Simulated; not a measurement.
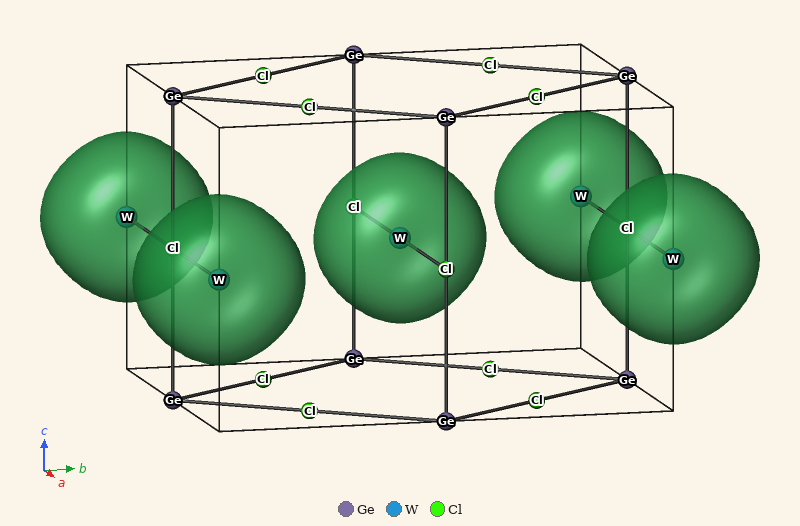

The picture shows: GeWCl$_{3}$. Isosurface of the magnetisation density (up minus down) at +0.1 e/Å³ (green), seen slightly off an axis. Sticks mark near contacts.

Space group Cmmm; a structure generated by program, which may or may not match a known phase; spin-polarised.

These are results of DFT PBE, scalar-relativistic, plane waves, PAW, not measurements.

Core electrons are frozen (PAW), and the valence fields are smoothed inside the atomic spheres.

Where is the spin, and how is it ordered?

The largest spin moments sit on W: +3.8 μB (×2) in one cell of 10 atoms: parallel main moments, as they must be, since the calculation's own cell holds one magnetic site. The cell of the calculation (5 atoms) carries 5.0 μB of net spin moment.

Run time: the PBE cell relaxation behind this (5 atoms in its input) took 4.2 min of wall time on one thread of Intel Xeon Platinum 8259CL (Skylake/Cascade Lake), with a peak memory of 0.95 GiB. The host was shared with other jobs. The program was a development build.
